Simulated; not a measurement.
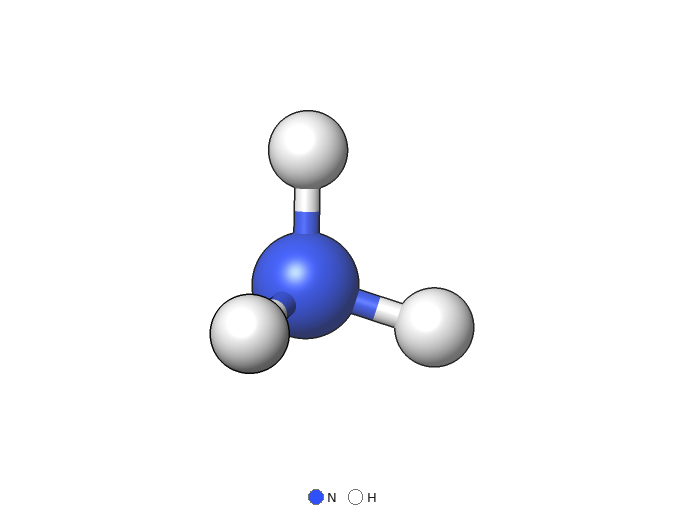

Simulated data, not a measurement (program: the program).

Rendered structure (ball-and-stick style).

Q: Count the atoms of each element.

A: NH₃, 4 atoms: 1 nitrogen and 3 hydrogen.

Q: How many sets of symmetry-equivalent atoms are there?

A: 2: 1 N, 3 H.

Q: Which point group does it belong to?

A: C3v.

Run time: the PBE0-D4/def2-TZVP relaxation behind this (4 atoms in its input) took 1.8 s of wall time on 4 threads of Intel Xeon at 2.5 GHz. The host was shared, and the program was a development build.
